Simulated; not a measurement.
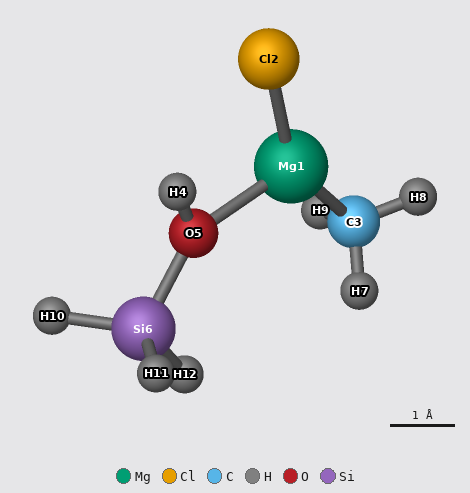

The input geometry (ball-and-stick view, seen at a tilt; atoms are numbered from 1 in the order of the input). Sticks mark near contacts.

## CH7ClMgOSi: molecular dynamics (part 1 of 5)

- system: CH7ClMgOSi
- method: RKS B3LYP-D4/6-31G*

It belongs to a series of runs on one base structure; here: dynamics from the highest image of the converged band. Figures and captions count atoms from 1; the log counts them from 0 in places.

## Input file
```yaml
crystal:
  periodic: [false, false, false]
  atoms:
    - { symbol: Mg, position_ang: [0.712706, 1.272788, 0.246022] }
    - { symbol: Cl, position_ang: [1.547933, 1.900245, 2.274901] }
    - { symbol: C, position_ang: [0.365778, 1.56994, -1.790757] }
    - { symbol: H, position_ang: [0.29443, -0.305871, 2.051853] }
    - { symbol: O, position_ang: [-0.003477, -0.465758, 1.13375] }
    - { symbol: Si, position_ang: [-0.791485, -1.927726, 0.753974] }
    - { symbol: H, position_ang: [0.394914, 0.628398, -2.356255] }
    - { symbol: H, position_ang: [1.107015, 2.240997, -2.243987] }
    - { symbol: H, position_ang: [-0.620061, 2.018402, -1.973868] }
    - { symbol: H, position_ang: [-2.045638, -2.031817, 1.537291] }
    - { symbol: H, position_ang: [0.103235, -3.069393, 1.060526] }
    - { symbol: H, position_ang: [-1.065551, -1.830005, -0.693248] }
basis:
  gaussian: { orbitals: "6-31G*" }
hamiltonian:
  xc: b3lyp
  dispersion: d4
md:
  timestep: 0.5
  n_steps: 200
  ensemble: nve
  temperature: 100.0
  initial_velocities: maxwell_boltzmann
  seed: 8748
```

Launch command:
```bash
dft run input.yaml --threads 2 --pin off --max-ram 3072MiB --backend cpu --events-out ev --progress --plain --runs-dir out
```

## Log
```
Engine: dft, aarch64-unknown-linux-gnu
Functional definition: B3LYP
  parameter a0 = 0.2
  parameter ax = 0.72
  parameter ac = 0.81
  exchange = (1 - a0 - ax)*slater_x + ax*b88_x + a0*exact_x
  correlation = (1 - ac)*vwn_rpa_c + ac*lyp_c
1054 factors; integrals over basis functions are off by at most 6.8e-4 eV
mean field evaluation 1: about -29036.9642 eV, gradient 6.7e1 eV
mean field evaluation 2: about -29024.2551 eV, gradient 9.6e1 eV
mean field evaluation 4: about -29046.5100 eV, gradient 5.2e0 eV
mean field evaluation 8: about -29046.5991 eV, gradient 3.7e-2 eV
mean field -29046.59915291 eV, -1067.4428303772 hartree, gradient 9.0e-6 eV, S^2 0.000000; 0 other end points of the search recorded, 0 dependent functions left out
the calculation of the forces begins
reference -29046.59947603 eV, -1067.4428422520 hartree; 32, 32 occupied and 69, 69 virtual orbitals, 1054 factors
md step     0: t =     0.00 fs  T =   100.0 K  F+E_penalty+E_count = -29046.95854402 eV  E_kin = 0.129260 eV  conserved = -29046.82928402 eV  (25 SCF iters)
these checks for a lower state are left out or cut short: starts, cluster_reference, orbital_swaps, neighbouring_geometries, increment
1054 factors; integrals over basis functions are off by at most 6.9e-4 eV
mean field evaluation 16: about -29046.5720 eV, gradient 5.1e-1 eV
mean field -29046.59642923 eV, -1067.4427302842 hartree, gradient 2.3e-5 eV, S^2 0.000000; 0 other end points of the search recorded, 0 dependent functions left out
the calculation of the forces begins
reference -29046.59675227 eV, -1067.4427421555 hartree; 32, 32 occupied and 69, 69 virtual orbitals, 1054 factors
md step     1: t =     0.50 fs  T =    97.9 K  F+E_penalty+E_count = -29046.95584492 eV  E_kin = 0.126597 eV  conserved = -29046.82924792 eV  (23 SCF iters, 13 dispersion substeps)
[... from here on the SCF iterations and repeated set-up lines of each step are left out, up to the last step ...]
md step     2: t =     1.00 fs  T =    92.5 K  F+E_penalty+E_count = -29046.94869437 eV  E_kin = 0.119551 eV  conserved = -29046.82914296 eV  (23 SCF iters, 13 dispersion substeps)
md step     3: t =     1.50 fs  T =    84.9 K  F+E_penalty+E_count = -29046.93875262 eV  E_kin = 0.109754 eV  conserved = -29046.82899857 eV  (23 SCF iters, 13 dispersion substeps)
md step     4: t =     2.00 fs  T =    76.9 K  F+E_penalty+E_count = -29046.92828448 eV  E_kin = 0.099425 eV  conserved = -29046.82885920 eV  (23 SCF iters, 13 dispersion substeps)
md step     5: t =     2.50 fs  T =    70.2 K  F+E_penalty+E_count = -29046.91947075 eV  E_kin = 0.090703 eV  conserved = -29046.82876739 eV  (23 SCF iters, 13 dispersion substeps)
md step     6: t =     3.00 fs  T =    65.8 K  F+E_penalty+E_count = -29046.91375059 eV  E_kin = 0.085003 eV  conserved = -29046.82874772 eV  (23 SCF iters, 13 dispersion substeps)
md step     7: t =     3.50 fs  T =    63.9 K  F+E_penalty+E_count = -29046.91144096 eV  E_kin = 0.082643 eV  conserved = -29046.82879755 eV  (23 SCF iters, 13 dispersion substeps)
md step     8: t =     4.00 fs  T =    64.1 K  F+E_penalty+E_count = -29046.91177346 eV  E_kin = 0.082883 eV  conserved = -29046.82889007 eV  (23 SCF iters, 13 dispersion substeps)
md step     9: t =     4.50 fs  T =    65.2 K  F+E_penalty+E_count = -29046.91330585 eV  E_kin = 0.084319 eV  conserved = -29046.82898720 eV  (23 SCF iters, 13 dispersion substeps)
md step    10: t =     5.00 fs  T =    66.1 K  F+E_penalty+E_count = -29046.91451079 eV  E_kin = 0.085455 eV  conserved = -29046.82905576 eV  (24 SCF iters, 13 dispersion substeps)
md step    11: t =     5.50 fs  T =    65.9 K  F+E_penalty+E_count = -29046.91429557 eV  E_kin = 0.085217 eV  conserved = -29046.82907877 eV  (23 SCF iters, 13 dispersion substeps)
md step    12: t =     6.00 fs  T =    64.4 K  F+E_penalty+E_count = -29046.91227495 eV  E_kin = 0.083217 eV  conserved = -29046.82905843 eV  (24 SCF iters, 13 dispersion substeps)
md step    13: t =     6.50 fs  T =    61.7 K  F+E_penalty+E_count = -29046.90874840 eV  E_kin = 0.079738 eV  conserved = -29046.82901078 eV  (23 SCF iters, 13 dispersion substeps)
md step    14: t =     7.00 fs  T =    58.4 K  F+E_penalty+E_count = -29046.90445559 eV  E_kin = 0.075498 eV  conserved = -29046.82895730 eV  (23 SCF iters, 13 dispersion substeps)
md step    15: t =     7.50 fs  T =    55.2 K  F+E_penalty+E_count = -29046.90024483 eV  E_kin = 0.071329 eV  conserved = -29046.82891557 eV  (24 SCF iters, 13 dispersion substeps)
md step    16: t =     8.00 fs  T =    52.5 K  F+E_penalty+E_count = -29046.89679169 eV  E_kin = 0.067897 eV  conserved = -29046.82889475 eV  (23 SCF iters, 13 dispersion substeps)
md step    17: t =     8.50 fs  T =    50.7 K  F+E_penalty+E_count = -29046.89444716 eV  E_kin = 0.065552 eV  conserved = -29046.82889502 eV  (22 SCF iters, 13 dispersion substeps)
md step    18: t =     9.00 fs  T =    49.8 K  F+E_penalty+E_count = -29046.89322693 eV  E_kin = 0.064317 eV  conserved = -29046.82891042 eV  (23 SCF iters, 13 dispersion substeps)
md step    19: t =     9.50 fs  T =    49.5 K  F+E_penalty+E_count = -29046.89290100 eV  E_kin = 0.063968 eV  conserved = -29046.82893274 eV  (23 SCF iters, 13 dispersion substeps)
md step    20: t =    10.00 fs  T =    49.6 K  F+E_penalty+E_count = -29046.89312712 eV  E_kin = 0.064174 eV  conserved = -29046.82895342 eV  (24 SCF iters, 13 dispersion substeps)
md step    21: t =    10.50 fs  T =    50.0 K  F+E_penalty+E_count = -29046.89358939 eV  E_kin = 0.064624 eV  conserved = -29046.82896518 eV  (26 SCF iters, 13 dispersion substeps)
md step    22: t =    11.00 fs  T =    50.4 K  F+E_penalty+E_count = -29046.89411852 eV  E_kin = 0.065156 eV  conserved = -29046.82896206 eV  (23 SCF iters, 13 dispersion substeps)
md step    23: t =    11.50 fs  T =    50.9 K  F+E_penalty+E_count = -29046.89477892 eV  E_kin = 0.065836 eV  conserved = -29046.82894290 eV  (23 SCF iters, 13 dispersion substeps)
md step    24: t =    12.00 fs  T =    51.8 K  F+E_penalty+E_count = -29046.89588467 eV  E_kin = 0.066972 eV  conserved = -29046.82891258 eV  (23 SCF iters, 13 dispersion substeps)
md step    25: t =    12.50 fs  T =    53.4 K  F+E_penalty+E_count = -29046.89791135 eV  E_kin = 0.069027 eV  conserved = -29046.82888451 eV  (23 SCF iters, 13 dispersion substeps)
md step    26: t =    13.00 fs  T =    56.0 K  F+E_penalty+E_count = -29046.90128794 eV  E_kin = 0.072413 eV  conserved = -29046.82887525 eV  (23 SCF iters, 13 dispersion substeps)
md step    27: t =    13.50 fs  T =    59.8 K  F+E_penalty+E_count = -29046.90613407 eV  E_kin = 0.077235 eV  conserved = -29046.82889907 eV  (23 SCF iters, 13 dispersion substeps)
md step    28: t =    14.00 fs  T =    64.3 K  F+E_penalty+E_count = -29046.91205675 eV  E_kin = 0.083100 eV  conserved = -29046.82895636 eV  (23 SCF iters, 13 dispersion substeps)
md step    29: t =    14.50 fs  T =    68.9 K  F+E_penalty+E_count = -29046.91814503 eV  E_kin = 0.089113 eV  conserved = -29046.82903226 eV  (23 SCF iters, 13 dispersion substeps)
md step    30: t =    15.00 fs  T =    72.8 K  F+E_penalty+E_count = -29046.92320077 eV  E_kin = 0.094099 eV  conserved = -29046.82910169 eV  (23 SCF iters, 13 dispersion substeps)
md step    31: t =    15.50 fs  T =    75.0 K  F+E_penalty+E_count = -29046.92612532 eV  E_kin = 0.096985 eV  conserved = -29046.82914039 eV  (23 SCF iters, 13 dispersion substeps)
md step    32: t =    16.00 fs  T =    75.2 K  F+E_penalty+E_count = -29046.92629451 eV  E_kin = 0.097159 eV  conserved = -29046.82913513 eV  (24 SCF iters, 13 dispersion substeps)
md step    33: t =    16.50 fs  T =    73.2 K  F+E_penalty+E_count = -29046.92376829 eV  E_kin = 0.094681 eV  conserved = -29046.82908744 eV  (23 SCF iters, 13 dispersion substeps)
md step    34: t =    17.00 fs  T =    69.8 K  F+E_penalty+E_count = -29046.91927521 eV  E_kin = 0.090265 eV  conserved = -29046.82901052 eV  (23 SCF iters, 13 dispersion substeps)
md step    35: t =    17.50 fs  T =    65.8 K  F+E_penalty+E_count = -29046.91401257 eV  E_kin = 0.085090 eV  conserved = -29046.82892304 eV  (23 SCF iters, 13 dispersion substeps)
md step    36: t =    18.00 fs  T =    62.3 K  F+E_penalty+E_count = -29046.90935348 eV  E_kin = 0.080509 eV  conserved = -29046.82884432 eV  (23 SCF iters, 13 dispersion substeps)
md step    37: t =    18.50 fs  T =    60.2 K  F+E_penalty+E_count = -29046.90654194 eV  E_kin = 0.077751 eV  conserved = -29046.82879055 eV  (23 SCF iters, 13 dispersion substeps)
md step    38: t =    19.00 fs  T =    60.1 K  F+E_penalty+E_count = -29046.90642961 eV  E_kin = 0.077656 eV  conserved = -29046.82877327 eV  (23 SCF iters, 13 dispersion substeps)
md step    39: t =    19.50 fs  T =    62.3 K  F+E_penalty+E_count = -29046.90928421 eV  E_kin = 0.080485 eV  conserved = -29046.82879947 eV  (22 SCF iters, 13 dispersion substeps)
md step    40: t =    20.00 fs  T =    66.4 K  F+E_penalty+E_count = -29046.91468935 eV  E_kin = 0.085822 eV  conserved = -29046.82886722 eV  (23 SCF iters, 13 dispersion substeps)
md step    41: t =    20.50 fs  T =    71.6 K  F+E_penalty+E_count = -29046.92157341 eV  E_kin = 0.092608 eV  conserved = -29046.82896579 eV  (23 SCF iters, 13 dispersion substeps)
md step    42: t =    21.00 fs  T =    76.8 K  F+E_penalty+E_count = -29046.92838430 eV  E_kin = 0.099309 eV  conserved = -29046.82907510 eV  (23 SCF iters, 13 dispersion substeps)
md step    43: t =    21.50 fs  T =    80.6 K  F+E_penalty+E_count = -29046.93341190 eV  E_kin = 0.104243 eV  conserved = -29046.82916848 eV  (23 SCF iters, 13 dispersion substeps)
md step    44: t =    22.00 fs  T =    82.0 K  F+E_penalty+E_count = -29046.93521107 eV  E_kin = 0.105993 eV  conserved = -29046.82921828 eV  (26 SCF iters, 13 dispersion substeps)
md step    45: t =    22.50 fs  T =    80.3 K  F+E_penalty+E_count = -29046.93302926 eV  E_kin = 0.103824 eV  conserved = -29046.82920537 eV  (23 SCF iters, 13 dispersion substeps)
md step    46: t =    23.00 fs  T =    75.8 K  F+E_penalty+E_count = -29046.92709889 eV  E_kin = 0.097971 eV  conserved = -29046.82912741 eV  (23 SCF iters, 13 dispersion substeps)
md step    47: t =    23.50 fs  T =    69.4 K  F+E_penalty+E_count = -29046.91866389 eV  E_kin = 0.089661 eV  conserved = -29046.82900339 eV  (23 SCF iters, 13 dispersion substeps)
md step    48: t =    24.00 fs  T =    62.5 K  F+E_penalty+E_count = -29046.90967625 eV  E_kin = 0.080806 eV  conserved = -29046.82886990 eV  (23 SCF iters, 13 dispersion substeps)
md step    49: t =    24.50 fs  T =    56.8 K  F+E_penalty+E_count = -29046.90222511 eV  E_kin = 0.073456 eV  conserved = -29046.82876881 eV  (23 SCF iters, 13 dispersion substeps)
md step    50: t =    25.00 fs  T =    53.5 K  F+E_penalty+E_count = -29046.89788979 eV  E_kin = 0.069158 eV  conserved = -29046.82873153 eV  (22 SCF iters, 13 dispersion substeps)
md step    51: t =    25.50 fs  T =    53.0 K  F+E_penalty+E_count = -29046.89726110 eV  E_kin = 0.068496 eV  conserved = -29046.82876470 eV  (22 SCF iters, 13 dispersion substeps)
md step    52: t =    26.00 fs  T =    54.9 K  F+E_penalty+E_count = -29046.89982430 eV  E_kin = 0.070973 eV  conserved = -29046.82885142 eV  (22 SCF iters, 13 dispersion substeps)
md step    53: t =    26.50 fs  T =    58.2 K  F+E_penalty+E_count = -29046.90422317 eV  E_kin = 0.075265 eV  conserved = -29046.82895814 eV  (23 SCF iters, 13 dispersion substeps)
md step    54: t =    27.00 fs  T =    61.7 K  F+E_penalty+E_count = -29046.90877918 eV  E_kin = 0.079730 eV  conserved = -29046.82904903 eV  (23 SCF iters, 13 dispersion substeps)
md step    55: t =    27.50 fs  T =    64.2 K  F+E_penalty+E_count = -29046.91204707 eV  E_kin = 0.082948 eV  conserved = -29046.82909939 eV  (23 SCF iters, 13 dispersion substeps)
md step    56: t =    28.00 fs  T =    65.1 K  F+E_penalty+E_count = -29046.91320960 eV  E_kin = 0.084108 eV  conserved = -29046.82910135 eV  (23 SCF iters, 13 dispersion substeps)
md step    57: t =    28.50 fs  T =    64.3 K  F+E_penalty+E_count = -29046.91221223 eV  E_kin = 0.083150 eV  conserved = -29046.82906223 eV  (23 SCF iters, 13 dispersion substeps)
md step    58: t =    29.00 fs  T =    62.4 K  F+E_penalty+E_count = -29046.90964837 eV  E_kin = 0.080648 eV  conserved = -29046.82900061 eV  (23 SCF iters, 13 dispersion substeps)
md step    59: t =    29.50 fs  T =    60.0 K  F+E_penalty+E_count = -29046.90647202 eV  E_kin = 0.077534 eV  conserved = -29046.82893838 eV  (23 SCF iters, 13 dispersion substeps)
md step    60: t =    30.00 fs  T =    57.8 K  F+E_penalty+E_count = -29046.90365195 eV  E_kin = 0.074757 eV  conserved = -29046.82889457 eV  (22 SCF iters, 13 dispersion substeps)
md step    61: t =    30.50 fs  T =    56.5 K  F+E_penalty+E_count = -29046.90186877 eV  E_kin = 0.072988 eV  conserved = -29046.82888076 eV  (23 SCF iters, 13 dispersion substeps)
md step    62: t =    31.00 fs  T =    56.0 K  F+E_penalty+E_count = -29046.90133158 eV  E_kin = 0.072433 eV  conserved = -29046.82889856 eV  (23 SCF iters, 13 dispersion substeps)
md step    63: t =    31.50 fs  T =    56.3 K  F+E_penalty+E_count = -29046.90175553 eV  E_kin = 0.072817 eV  conserved = -29046.82893900 eV  (23 SCF iters, 13 dispersion substeps)
md step    64: t =    32.00 fs  T =    56.9 K  F+E_penalty+E_count = -29046.90250529 eV  E_kin = 0.073520 eV  conserved = -29046.82898509 eV  (24 SCF iters, 13 dispersion substeps)
md step    65: t =    32.50 fs  T =    57.1 K  F+E_penalty+E_count = -29046.90286456 eV  E_kin = 0.073848 eV  conserved = -29046.82901687 eV  (23 SCF iters, 13 dispersion substeps)
md step    66: t =    33.00 fs  T =    56.7 K  F+E_penalty+E_count = -29046.90234949 eV  E_kin = 0.073331 eV  conserved = -29046.82901813 eV  (24 SCF iters, 13 dispersion substeps)
md step    67: t =    33.50 fs  T =    55.7 K  F+E_penalty+E_count = -29046.90095396 eV  E_kin = 0.071969 eV  conserved = -29046.82898448 eV  (26 SCF iters, 13 dispersion substeps)
md step    68: t =    34.00 fs  T =    54.4 K  F+E_penalty+E_count = -29046.89921249 eV  E_kin = 0.070286 eV  conserved = -29046.82892694 eV  (24 SCF iters, 13 dispersion substeps)
md step    69: t =    34.50 fs  T =    53.5 K  F+E_penalty+E_count = -29046.89802266 eV  E_kin = 0.069153 eV  conserved = -29046.82886995 eV  (23 SCF iters, 13 dispersion substeps)
md step    70: t =    35.00 fs  T =    53.7 K  F+E_penalty+E_count = -29046.89826492 eV  E_kin = 0.069423 eV  conserved = -29046.82884171 eV  (23 SCF iters, 13 dispersion substeps)
md step    71: t =    35.50 fs  T =    55.3 K  F+E_penalty+E_count = -29046.90036811 eV  E_kin = 0.071507 eV  conserved = -29046.82886160 eV  (24 SCF iters, 13 dispersion substeps)
md step    72: t =    36.00 fs  T =    58.1 K  F+E_penalty+E_count = -29046.90401999 eV  E_kin = 0.075091 eV  conserved = -29046.82892878 eV  (22 SCF iters, 13 dispersion substeps)
md step    73: t =    36.50 fs  T =    61.2 K  F+E_penalty+E_count = -29046.90818177 eV  E_kin = 0.079160 eV  conserved = -29046.82902155 eV  (23 SCF iters, 13 dispersion substeps)
md step    74: t =    37.00 fs  T =    63.7 K  F+E_penalty+E_count = -29046.91142319 eV  E_kin = 0.082317 eV  conserved = -29046.82910581 eV  (23 SCF iters, 13 dispersion substeps)
md step    75: t =    37.50 fs  T =    64.4 K  F+E_penalty+E_count = -29046.91244546 eV  E_kin = 0.083295 eV  conserved = -29046.82915029 eV  (24 SCF iters, 13 dispersion substeps)
md step    76: t =    38.00 fs  T =    63.0 K  F+E_penalty+E_count = -29046.91056927 eV  E_kin = 0.081432 eV  conserved = -29046.82913704 eV  (23 SCF iters, 13 dispersion substeps)
md step    77: t =    38.50 fs  T =    59.5 K  F+E_penalty+E_count = -29046.90600378 eV  E_kin = 0.076934 eV  conserved = -29046.82906952 eV  (24 SCF iters, 13 dispersion substeps)
md step    78: t =    39.00 fs  T =    54.8 K  F+E_penalty+E_count = -29046.89980318 eV  E_kin = 0.070836 eV  conserved = -29046.82896768 eV  (24 SCF iters, 13 dispersion substeps)
md step    79: t =    39.50 fs  T =    50.1 K  F+E_penalty+E_count = -29046.89355908 eV  E_kin = 0.064698 eV  conserved = -29046.82886105 eV  (23 SCF iters, 13 dispersion substeps)
md step    80: t =    40.00 fs  T =    46.5 K  F+E_penalty+E_count = -29046.88894620 eV  E_kin = 0.060168 eV  conserved = -29046.82877815 eV  (23 SCF iters, 13 dispersion substeps)
md step    81: t =    40.50 fs  T =    45.3 K  F+E_penalty+E_count = -29046.88727254 eV  E_kin = 0.058534 eV  conserved = -29046.82873896 eV  (22 SCF iters, 13 dispersion substeps)
md step    82: t =    41.00 fs  T =    46.7 K  F+E_penalty+E_count = -29046.88915610 eV  E_kin = 0.060404 eV  conserved = -29046.82875231 eV  (22 SCF iters, 13 dispersion substeps)
md step    83: t =    41.50 fs  T =    50.7 K  F+E_penalty+E_count = -29046.89439168 eV  E_kin = 0.065579 eV  conserved = -29046.82881313 eV  (22 SCF iters, 13 dispersion substeps)
md step    84: t =    42.00 fs  T =    56.6 K  F+E_penalty+E_count = -29046.90202417 eV  E_kin = 0.073118 eV  conserved = -29046.82890613 eV  (24 SCF iters, 13 dispersion substeps)
md step    85: t =    42.50 fs  T =    63.1 K  F+E_penalty+E_count = -29046.91058517 eV  E_kin = 0.081574 eV  conserved = -29046.82901068 eV  (23 SCF iters, 13 dispersion substeps)
md step    86: t =    43.00 fs  T =    69.1 K  F+E_penalty+E_count = -29046.91842464 eV  E_kin = 0.089321 eV  conserved = -29046.82910408 eV  (23 SCF iters, 13 dispersion substeps)
md step    87: t =    43.50 fs  T =    73.4 K  F+E_penalty+E_count = -29046.92407038 eV  E_kin = 0.094904 eV  conserved = -29046.82916594 eV  (23 SCF iters, 13 dispersion substeps)
md step    88: t =    44.00 fs  T =    75.3 K  F+E_penalty+E_count = -29046.92654997 eV  E_kin = 0.097368 eV  conserved = -29046.82918172 eV  (23 SCF iters, 13 dispersion substeps)
md step    89: t =    44.50 fs  T =    74.6 K  F+E_penalty+E_count = -29046.92561822 eV  E_kin = 0.096472 eV  conserved = -29046.82914640 eV  (24 SCF iters, 13 dispersion substeps)
md step    90: t =    45.00 fs  T =    71.8 K  F+E_penalty+E_count = -29046.92183154 eV  E_kin = 0.092764 eV  conserved = -29046.82906779 eV  (26 SCF iters, 13 dispersion substeps)
md step    91: t =    45.50 fs  T =    67.7 K  F+E_penalty+E_count = -29046.91642076 eV  E_kin = 0.087454 eV  conserved = -29046.82896678 eV  (24 SCF iters, 13 dispersion substeps)
md step    92: t =    46.00 fs  T =    63.5 K  F+E_penalty+E_count = -29046.91096087 eV  E_kin = 0.082088 eV  conserved = -29046.82887270 eV  (23 SCF iters, 13 dispersion substeps)
md step    93: t =    46.50 fs  T =    60.4 K  F+E_penalty+E_count = -29046.90691678 eV  E_kin = 0.078104 eV  conserved = -29046.82881306 eV  (23 SCF iters, 13 dispersion substeps)
md step    94: t =    47.00 fs  T =    59.1 K  F+E_penalty+E_count = -29046.90522003 eV  E_kin = 0.076417 eV  conserved = -29046.82880266 eV  (22 SCF iters, 13 dispersion substeps)
md step    95: t =    47.50 fs  T =    59.7 K  F+E_penalty+E_count = -29046.90603861 eV  E_kin = 0.077200 eV  conserved = -29046.82883852 eV  (22 SCF iters, 13 dispersion substeps)
md step    96: t =    48.00 fs  T =    61.8 K  F+E_penalty+E_count = -29046.90881833 eV  E_kin = 0.079915 eV  conserved = -29046.82890314 eV  (24 SCF iters, 13 dispersion substeps)
md step    97: t =    48.50 fs  T =    64.7 K  F+E_penalty+E_count = -29046.91254856 eV  E_kin = 0.083575 eV  conserved = -29046.82897346 eV  (23 SCF iters, 13 dispersion substeps)
md step    98: t =    49.00 fs  T =    67.4 K  F+E_penalty+E_count = -29046.91611709 eV  E_kin = 0.087087 eV  conserved = -29046.82903053 eV  (23 SCF iters, 13 dispersion substeps)
md step    99: t =    49.50 fs  T =    69.3 K  F+E_penalty+E_count = -29046.91861171 eV  E_kin = 0.089548 eV  conserved = -29046.82906386 eV  (24 SCF iters, 13 dispersion substeps)
md step   100: t =    50.00 fs  T =    70.0 K  F+E_penalty+E_count = -29046.91949256 eV  E_kin = 0.090421 eV  conserved = -29046.82907142 eV  (23 SCF iters, 13 dispersion substeps)
md step   101: t =    50.50 fs  T =    69.3 K  F+E_penalty+E_count = -29046.91863177 eV  E_kin = 0.089575 eV  conserved = -29046.82905695 eV  (23 SCF iters, 13 dispersion substeps)
md step   102: t =    51.00 fs  T =    67.5 K  F+E_penalty+E_count = -29046.91625996 eV  E_kin = 0.087233 eV  conserved = -29046.82902703 eV  (24 SCF iters, 13 dispersion substeps)
```

Timing: the B3LYP-D4/6-31G* dynamics run behind this (12 atoms in its input) took 19 min of wall time on 2 threads of Arm Neoverse N1, with a peak memory of 0.23 GiB. The host was shared, so the time is rough. The program was a development build.
